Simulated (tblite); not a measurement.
C5H10FNSi2: geometry relaxation (part 1 of 3)

The run: geometry relaxation of C5H10FNSi2. Method and program: GFN2-xTB geometry optimisation, gas phase (tblite 0.8.0).

It belongs to a series of runs on one base structure; here: SiH2 inserted into a C-C bond.

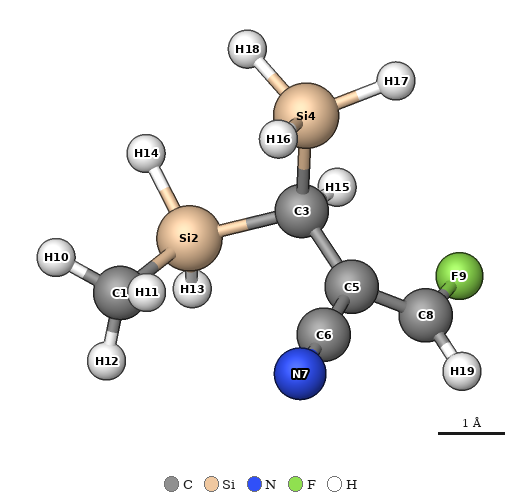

**Figure 1.** The structure as given in the input (ball-and-stick view, seen at a tilt; atoms are numbered from 1 in the order of the input). Bond lengths as drawn: C–C 1.34 to 1.49 Å, C–F 1.36 Å, C–H 1.10 to 1.12 Å, C–N 1.17 Å, C–Si 1.83 to 1.88 Å and H–Si 1.44 to 1.50 Å.

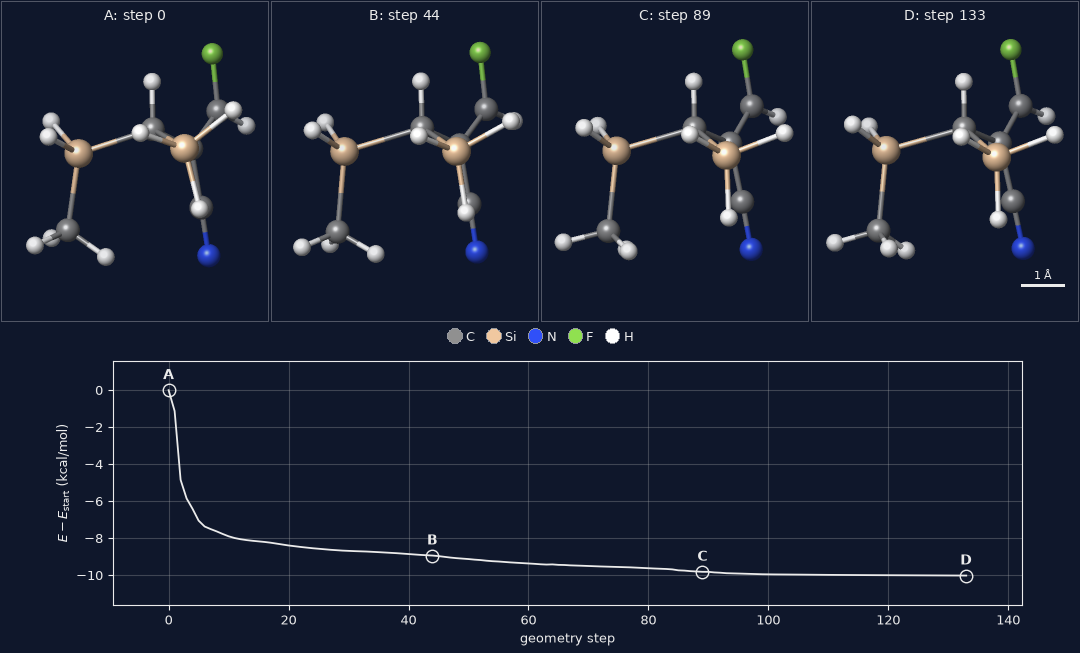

**Figure 2.** Frames of the relaxation (ball-and-stick view, seen at an oblique angle) above the curves, on which the letters mark them (steps are counted from 0).

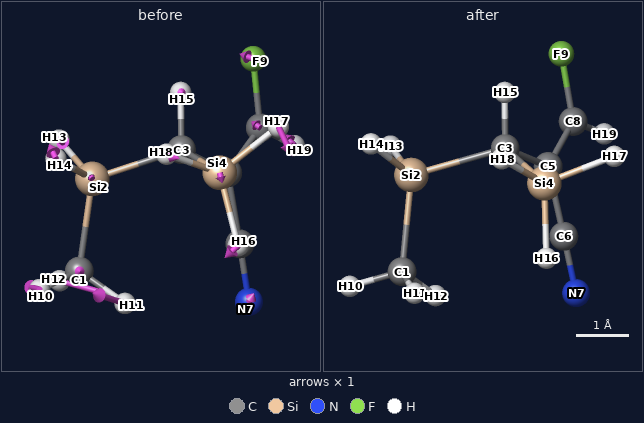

**Figure 3.** Before (left) and after (right) the relaxation, at one scale (ball-and-stick view, seen at an oblique angle). The pink arrows give the displacements, at true length. Over 133 geometry steps the energy falls by 10.0 kcal/mol. The largest force component goes from 2.8 to 0.008 eV/Å. The atom that moves furthest after the best rigid fit is H12 (1.18 Å). Largest moves by element: H 1.18 Å, F 0.34 Å, C 0.25 Å, N 0.24 Å, Si 0.21 Å. Distances before and after: Si2–C3 1.837 → 1.924 Å, C1–Si2 1.833 → 1.891 Å, C1–H10 1.120 → 1.086 Å, C3–Si4 1.880 → 1.914 Å. Among the angles that change: C1–Si2–C3 116.7° → 111.1°, F9–C8–H19 117.7° → 112.5°, C5–C8–H19 120.8° → 125.8°. (Atoms are counted from 1 in the order of the input.)

The input and output of the run follow.

Input file:
```
{"job": {"kind": "relax", "xc": "GFN2-xTB", "basis": "xTB"}, "charge": 0, "multiplicity": 1}
C      2.188600     1.054100    -0.043700
Si     1.462000    -0.620700    -0.207300
C     -0.349500    -0.763900     0.061800
Si    -0.829800    -0.612200     1.872800
C     -1.161600     0.182000    -0.762300
C     -1.022000     1.611300    -0.684400
N     -0.895100     2.772200    -0.623200
C     -2.062300    -0.259100    -1.646200
F     -2.292100    -1.592600    -1.825400
H      3.077000     0.996600     0.635800
H      1.522300     1.810700     0.414000
H      2.541300     1.410300    -1.028400
H      1.802600    -1.199100    -1.486500
H      2.115600    -1.505700     0.813100
H     -0.644400    -1.803000    -0.212500
H     -0.772400     0.772800     2.364000
H     -2.162500    -1.216100     2.008400
H      0.127600    -1.476900     2.593200
H     -2.654900     0.448500    -2.250500
```

The first line tells a small driver script what to run in tblite; the rest is the geometry in Å.

Launched with:
```bash
OMP_NUM_THREADS=1 python <driver script> task.json out
```

Log:
```
step      E/eV     max force
  0    -730.05878    2.839
  1    -730.10754    7.426
  2    -730.26896    1.520
  3    -730.31255    0.730
  4    -730.33704    0.442
  5    -730.36440    0.698
  6    -730.37817    0.393
  7    -730.38419    0.157
  8    -730.38958    0.245
  9    -730.39557    0.327
 10    -730.40110    0.308
 11    -730.40519    0.179
 12    -730.40801    0.187
 13    -730.41007    0.167
 14    -730.41170    0.101
 15    -730.41304    0.090
 16    -730.41441    0.132
 17    -730.41613    0.155
 18    -730.41828    0.132
 19    -730.42057    0.128
 20    -730.42264    0.096
 21    -730.42443    0.106
 22    -730.42610    0.096
 23    -730.42768    0.095
 24    -730.42910    0.091
 25    -730.43039    0.081
 26    -730.43161    0.087
 27    -730.43275    0.086
 28    -730.43378    0.075
 29    -730.43467    0.074
 30    -730.43538    0.071
 31    -730.43590    0.052
 32    -730.43634    0.053
 33    -730.43684    0.065
 34    -730.43750    0.081
 35    -730.43829    0.099
 36    -730.43909    0.088
 37    -730.43986    0.072
 38    -730.44069    0.078
 39    -730.44176    0.084
 40    -730.44298    0.092
 41    -730.44399    0.075
 42    -730.44474    0.070
 43    -730.44541    0.060
 44    -730.44626    0.069
 45    -730.44754    0.090
 46    -730.44924    0.094
 47    -730.45099    0.100
 48    -730.45235    0.089
 49    -730.45336    0.068
 50    -730.45447    0.081
 51    -730.45579    0.106
 52    -730.45680    0.151
 53    -730.45832    0.085
 54    -730.45947    0.089
 55    -730.46020    0.084
 56    -730.46127    0.082
 57    -730.46231    0.075
 58    -730.46313    0.074
 59    -730.46376    0.075
 60    -730.46457    0.078
 61    -730.46565    0.102
 62    -730.46669    0.081
 63    -730.46737    0.069
 64    -730.46699    0.131
 65    -730.46807    0.059
 66    -730.46838    0.052
 67    -730.46925    0.049
 68    -730.46962    0.051
 69    -730.47018    0.066
 70    -730.47080    0.062
 71    -730.47136    0.047
 72    -730.47180    0.078
 73    -730.47217    0.039
 74    -730.47262    0.051
 75    -730.47289    0.065
 76    -730.47334    0.073
 77    -730.47391    0.066
 78    -730.47464    0.061
 79    -730.47542    0.061
 80    -730.47610    0.054
 81    -730.47662    0.055
 82    -730.47708    0.079
 83    -730.47773    0.061
 84    -730.47870    0.065
 85    -730.48088    0.076
 86    -730.48150    0.066
 87    -730.48278    0.058
 88    -730.48347    0.068
 89    -730.48435    0.065
 90    -730.48441    0.141
 91    -730.48578    0.070
 92    -730.48648    0.060
 93    -730.48759    0.041
 94    -730.48791    0.037
 95    -730.48839    0.045
 96    -730.48884    0.058
 97    -730.48927    0.067
 98    -730.48970    0.057
 99    -730.49005    0.040
100    -730.49030    0.034
101    -730.49044    0.030
102    -730.49051    0.022
103    -730.49058    0.019
104    -730.49070    0.028
105    -730.49089    0.042
106    -730.49107    0.098
107    -730.49128    0.065
108    -730.49141    0.048
109    -730.49149    0.022
110    -730.49154    0.026
111    -730.49166    0.050
112    -730.49171    0.030
113    -730.49178    0.025
114    -730.49184    0.028
115    -730.49192    0.041
116    -730.49202    0.037
117    -730.49213    0.021
118    -730.49221    0.017
119    -730.49227    0.018
120    -730.49231    0.018
121    -730.49237    0.016
122    -730.49245    0.029
123    -730.49255    0.028
124    -730.49266    0.029
125    -730.49271    0.018
126    -730.49274    0.017
127    -730.49278    0.018
128    -730.49283    0.019
129    -730.49289    0.022
130    -730.49295    0.017
131    -730.49302    0.021
132    -730.49309    0.019
133    -730.49313    0.010
```

Trajectory as extended XYZ (Å, eV, eV/Å), 25 of the 134 frames kept, from step=0 to step=133:
```
19
Properties=species:S:1:pos:R:3:forces:R:3 step=0 energy=-730.05878
C     2.1886    1.0541   -0.0437    1.0850   1.6710   0.6100
Si    1.4620   -0.6207   -0.2073    1.4060  -1.4350   0.3450
C    -0.3495   -0.7639    0.0618   -1.5430  -0.1160  -0.2770
Si   -0.8298   -0.6122    1.8728   -0.0540  -0.1980   0.9920
C    -1.1616    0.1820   -0.7623    0.1290   0.1990  -0.0860
C    -1.0220    1.6113   -0.6844    0.3920   1.6670   0.2670
N    -0.8951    2.7722   -0.6232   -0.3450  -2.8150  -0.1390
C    -2.0623   -0.2591   -1.6462   -0.3820   0.1760  -0.3270
F    -2.2921   -1.5926   -1.8254   -0.0220   1.0550  -0.0680
H     3.0770    0.9966    0.6358   -0.6430   0.1420  -0.7060
H     1.5223    1.8107    0.4140    0.3530  -0.3840  -0.4750
H     2.5413    1.4103   -1.0284   -0.2110   0.0660   0.6670
H     1.8026   -1.1991   -1.4865    0.0440  -0.1640  -0.5400
H     2.1156   -1.5057    0.8131   -0.2400   0.1740  -0.2780
H    -0.6444   -1.8030   -0.2125    0.1370   0.6330  -0.0320
H    -0.7724    0.7728    2.3640   -0.0480  -0.1800  -0.1270
H    -2.1625   -1.2161    2.0084    0.0020   0.1930   0.0340
H     0.1276   -1.4769    2.5932   -0.1870   0.2070  -0.0150
H    -2.6549    0.4485   -2.2505    0.1290  -0.8930   0.1560
19
Properties=species:S:1:pos:R:3:forces:R:3 step=6 energy=-730.37817
C     2.2168    1.0762   -0.0274    0.1500   0.1460   0.0160
Si    1.5185   -0.6658   -0.2046    0.0890  -0.1200  -0.0790
C    -0.3686   -0.7495    0.0762    0.0120  -0.1650  -0.0510
Si   -0.8430   -0.6258    1.9224    0.0280  -0.0260  -0.0730
C    -1.1566    0.1763   -0.7684   -0.0610  -0.0680  -0.0410
C    -1.0012    1.5722   -0.6669    0.0040  -0.1840   0.0100
N    -0.9040    2.7110   -0.6202    0.0690   0.3770   0.0860
C    -2.0711   -0.2302   -1.6544    0.0170  -0.0450  -0.0030
F    -2.3119   -1.5341   -1.8462   -0.1040  -0.1820  -0.0820
H     3.0920    1.0339    0.6159   -0.0050   0.1330  -0.0350
H     1.5288    1.8089    0.3868    0.0030  -0.1230   0.0040
H     2.5401    1.4497   -0.9938    0.0260   0.0780   0.0030
H     1.8082   -1.2152   -1.5409   -0.0250   0.0360   0.0550
H     2.1178   -1.5297    0.8227   -0.0100  -0.0580  -0.0760
H    -0.6543   -1.7623   -0.2301    0.0220   0.0100   0.0400
H    -0.7792    0.7643    2.3584   -0.0370   0.0270   0.0350
H    -2.1829   -1.1957    2.0272   -0.1180   0.0660   0.1110
H     0.1243   -1.4703    2.6159   -0.0260   0.0020   0.1400
H    -2.6836    0.3955   -2.2802   -0.0340   0.0960  -0.0600
19
Properties=species:S:1:pos:R:3:forces:R:3 step=11 energy=-730.40519
C     2.2415    1.0837   -0.0329   -0.0140  -0.0050   0.0020
Si    1.5443   -0.6721   -0.2138   -0.1050   0.0760   0.0060
C    -0.3605   -0.7618    0.0672   -0.0500   0.0290   0.0150
Si   -0.8467   -0.6339    1.9203   -0.0260   0.0280   0.0000
C    -1.1632    0.1665   -0.7783    0.0510  -0.0310  -0.0020
C    -0.9955    1.5702   -0.6610   -0.0680  -0.0810  -0.0520
N    -0.8911    2.7112   -0.5950    0.0310  -0.1670   0.0560
C    -2.0796   -0.2413   -1.6674    0.0210   0.0360   0.0190
F    -2.3410   -1.5460   -1.8709    0.0350   0.1000   0.0250
H     3.1137    1.0827    0.6136    0.0100   0.0000  -0.0130
H     1.5231    1.7807    0.3878   -0.0170  -0.0280   0.0200
H     2.5513    1.4867   -0.9926   -0.0080  -0.0060  -0.0090
H     1.8072   -1.2140   -1.5531    0.0220   0.0160  -0.0240
H     2.1212   -1.5589    0.8055    0.0220  -0.0190  -0.0600
H    -0.6539   -1.7743   -0.2308    0.0680   0.0000  -0.0080
H    -0.7917    0.7607    2.3627   -0.0020  -0.0430  -0.0320
H    -2.2094   -1.1648    2.0639    0.0720   0.0680   0.0130
H     0.1092   -1.4640    2.6603   -0.0970   0.0490  -0.0020
H    -2.6885    0.3979   -2.2928    0.0550  -0.0210   0.0470
19
Properties=species:S:1:pos:R:3:forces:R:3 step=17 energy=-730.41613
C     2.2450    1.0881   -0.0334   -0.0490  -0.0330  -0.0100
Si    1.5407   -0.6640   -0.2216    0.0460   0.0600   0.0200
C    -0.3579   -0.7700    0.0716   -0.0040   0.0290  -0.0550
Si   -0.8530   -0.6254    1.9162   -0.0340   0.0240   0.0550
C    -1.1590    0.1466   -0.7812   -0.0320   0.0380  -0.0180
C    -0.9992    1.5450   -0.6621    0.0750   0.1070   0.0840
N    -0.8749    2.6811   -0.5630   -0.0060  -0.0750   0.0080
C    -2.0782   -0.2442   -1.6714   -0.0110  -0.0500  -0.0160
F    -2.3477   -1.5440   -1.8785   -0.0200  -0.0070  -0.0320
H     3.1220    1.0966    0.6059   -0.0050  -0.0440   0.0130
H     1.5164    1.7675    0.3960    0.0050   0.0510   0.0240
H     2.5469    1.4987   -0.9922   -0.0380   0.0030  -0.0140
H     1.8095   -1.1994   -1.5600   -0.0040   0.0180  -0.0840
H     2.1259   -1.5720    0.7697    0.0340  -0.0320   0.0160
H    -0.6320   -1.7827   -0.2324   -0.0050  -0.1050   0.0180
H    -0.7951    0.7651    2.3548    0.0210   0.0630  -0.0300
H    -2.2158   -1.1334    2.0827   -0.0320   0.0150  -0.0330
H     0.0756   -1.4514    2.6835    0.0090  -0.0170   0.0130
H    -2.6791    0.4071   -2.2920    0.0510  -0.0440   0.0400
19
Properties=species:S:1:pos:R:3:forces:R:3 step=22 energy=-730.42610
C     2.2319    1.0949   -0.0298    0.0110   0.0020   0.0000
Si    1.5434   -0.6572   -0.2342   -0.0150  -0.0940  -0.0140
C    -0.3530   -0.7878    0.0745    0.0180  -0.0650   0.0660
Si   -0.8661   -0.6025    1.9208    0.0360  -0.0200  -0.0550
C    -1.1562    0.1234   -0.7803    0.0370  -0.0300   0.0340
C    -0.9803    1.5178   -0.6342   -0.0570  -0.0370  -0.0370
N    -0.8527    2.6506   -0.5162    0.0250   0.0710   0.0320
C    -2.0731   -0.2597   -1.6752    0.0310   0.0210   0.0260
F    -2.3585   -1.5523   -1.8983    0.0250  -0.0110   0.0000
H     3.1198    1.0850    0.5956   -0.0190   0.0200  -0.0120
H     1.5153    1.7786    0.4153    0.0310  -0.0180   0.0210
H     2.5187    1.5083   -0.9926   -0.0080   0.0300   0.0160
H     1.8075   -1.1635   -1.5924   -0.0340   0.0510   0.0240
H     2.1448   -1.5917    0.7277    0.0090   0.0270  -0.0130
H    -0.6039   -1.8124   -0.2219   -0.0680   0.0300   0.0570
H    -0.7864    0.8016    2.3282    0.0150  -0.0460  -0.0460
H    -2.2389   -1.0909    2.0834    0.0040   0.0450  -0.0460
H     0.0368   -1.4413    2.7095   -0.0010   0.0310  -0.0100
H    -2.6588    0.4083   -2.2872   -0.0400  -0.0060  -0.0430
19
Properties=species:S:1:pos:R:3:forces:R:3 step=28 energy=-730.43378
C     2.2211    1.0929   -0.0277    0.0310   0.0350   0.0270
Si    1.5444   -0.6638   -0.2438   -0.0650   0.0260  -0.0040
C    -0.3464   -0.8119    0.0834   -0.0680   0.0240  -0.0190
Si   -0.8684   -0.5912    1.9151    0.0040   0.0100   0.0100
C    -1.1490    0.1030   -0.7722    0.0010   0.0140  -0.0260
C    -0.9756    1.4981   -0.6153    0.0170  -0.0360   0.0210
N    -0.8319    2.6262   -0.4698   -0.0210   0.0130  -0.0100
C    -2.0623   -0.2694   -1.6755    0.0040  -0.0100  -0.0020
F    -2.3498   -1.5603   -1.9105    0.0350  -0.0110   0.0080
H     3.1175    1.0810    0.5829    0.0580  -0.0090   0.0090
H     1.5207    1.7746    0.4428   -0.0540  -0.0410   0.0280
H     2.4909    1.5271   -0.9859   -0.0080  -0.0010  -0.0120
H     1.7888   -1.1166   -1.6192   -0.0170  -0.0220  -0.0420
H     2.1698   -1.6024    0.6923    0.0300  -0.0220   0.0210
H    -0.6162   -1.8371   -0.1910   -0.0010   0.0290  -0.0260
H    -0.7694    0.8175    2.2855    0.0260   0.0260   0.0050
H    -2.2572   -1.0352    2.0599   -0.0040   0.0080  -0.0220
H     0.0102   -1.4239    2.7313    0.0190  -0.0120   0.0180
H    -2.6472    0.4005   -2.2899    0.0140  -0.0210   0.0170
19
Properties=species:S:1:pos:R:3:forces:R:3 step=33 energy=-730.43684
C     2.2225    1.0927   -0.0205   -0.0260  -0.0490  -0.0070
Si    1.5371   -0.6640   -0.2474    0.0470   0.0120  -0.0020
C    -0.3528   -0.8150    0.0857    0.0440   0.0140  -0.0170
Si   -0.8662   -0.5855    1.9168   -0.0060   0.0160   0.0150
C    -1.1478    0.1006   -0.7727   -0.0120   0.0170   0.0150
C    -0.9723    1.4928   -0.6069   -0.0200   0.0600  -0.0140
N    -0.8331    2.6215   -0.4593   -0.0130  -0.0250  -0.0060
C    -2.0574   -0.2752   -1.6774    0.0060  -0.0070  -0.0070
F    -2.3329   -1.5692   -1.9104    0.0070   0.0070  -0.0090
H     3.1286    1.0783    0.5786   -0.0290   0.0020  -0.0110
H     1.5132    1.7590    0.4611    0.0380  -0.0190   0.0210
H     2.4782    1.5334   -0.9809   -0.0230   0.0070   0.0340
H     1.7723   -1.1056   -1.6310   -0.0240  -0.0120   0.0090
H     2.1809   -1.6029    0.6816   -0.0200   0.0050  -0.0240
H    -0.6281   -1.8373   -0.1884    0.0150  -0.0180  -0.0210
H    -0.7537    0.8269    2.2726    0.0200   0.0070   0.0210
H    -2.2622   -1.0145    2.0425    0.0120   0.0080   0.0160
H     0.0081   -1.4198    2.7395   -0.0180   0.0080  -0.0070
H    -2.6443    0.3929   -2.2909    0.0040  -0.0330  -0.0070
19
Properties=species:S:1:pos:R:3:forces:R:3 step=39 energy=-730.44176
C     2.2151    1.0797   -0.0056    0.0110   0.0570   0.0160
Si    1.5382   -0.6679   -0.2650   -0.0200  -0.0690  -0.0100
C    -0.3466   -0.8164    0.0853   -0.0190  -0.0080   0.0620
Si   -0.8619   -0.5584    1.9151    0.0230  -0.0080  -0.0200
C    -1.1482    0.0978   -0.7689    0.0250  -0.0240  -0.0420
C    -0.9836    1.4903   -0.5974   -0.0110  -0.0500   0.0010
N    -0.8395    2.6151   -0.4324   -0.0160   0.0810  -0.0140
C    -2.0404   -0.2928   -1.6836   -0.0160   0.0030  -0.0100
F    -2.2944   -1.5893   -1.9218    0.0200  -0.0480   0.0050
H     3.1386    1.0685    0.5636    0.0330  -0.0490   0.0020
H     1.5157    1.7160    0.5245   -0.0300   0.0340   0.0330
H     2.4302    1.5588   -0.9553   -0.0140   0.0320  -0.0260
H     1.7248   -1.0901   -1.6607    0.0300  -0.0040  -0.0090
H     2.1963   -1.6174    0.6389   -0.0090  -0.0330  -0.0060
H    -0.6232   -1.8397   -0.1923    0.0170   0.0410   0.0500
H    -0.7066    0.8543    2.2624   -0.0040  -0.0350   0.0060
H    -2.2688   -0.9552    2.0280    0.0160   0.0260   0.0240
H    -0.0205   -1.4035    2.7603   -0.0050  -0.0010  -0.0200
H    -2.6352    0.3593   -2.3024   -0.0320   0.0550  -0.0430
19
Properties=species:S:1:pos:R:3:forces:R:3 step=44 energy=-730.44626
C     2.2078    1.0762    0.0079   -0.0080  -0.0260  -0.0050
Si    1.5394   -0.6767   -0.2772   -0.0240   0.0590   0.0040
C    -0.3435   -0.8067    0.0883   -0.0130   0.0110  -0.0510
Si   -0.8533   -0.5422    1.9131   -0.0030   0.0030   0.0150
C    -1.1461    0.0996   -0.7779   -0.0150   0.0160   0.0260
C    -0.9971    1.4941   -0.5965    0.0110   0.0190  -0.0350
N    -0.8610    2.6209   -0.4315   -0.0350  -0.0540  -0.0180
C    -2.0333   -0.3026   -1.6942    0.0350   0.0030  -0.0020
F    -2.2572   -1.6080   -1.9264   -0.0170   0.0510  -0.0210
H     3.1488    1.0443    0.5497   -0.0100   0.0140  -0.0330
H     1.5180    1.6927    0.5781    0.0370  -0.0290  -0.0040
H     2.3905    1.5850   -0.9353   -0.0100  -0.0040   0.0410
H     1.7033   -1.0897   -1.6799    0.0490   0.0170   0.0190
H     2.1987   -1.6404    0.6124   -0.0150  -0.0090  -0.0230
H    -0.6173   -1.8310   -0.1791   -0.0330  -0.0280   0.0230
H    -0.6730    0.8617    2.2671    0.0040   0.0450   0.0170
H    -2.2649   -0.9113    2.0309   -0.0300   0.0100   0.0170
H    -0.0342   -1.3984    2.7634    0.0400  -0.0460   0.0020
H    -2.6355    0.3417   -2.3205    0.0370  -0.0510   0.0290
```

Run time: the GFN2-xTB geometry optimisation behind this (19 atoms in its input) took 0.75 s of wall time on one thread of AMD EPYC 9R45, with a peak memory of 0.18 GiB. The host was shared with other jobs, which can slow a run.
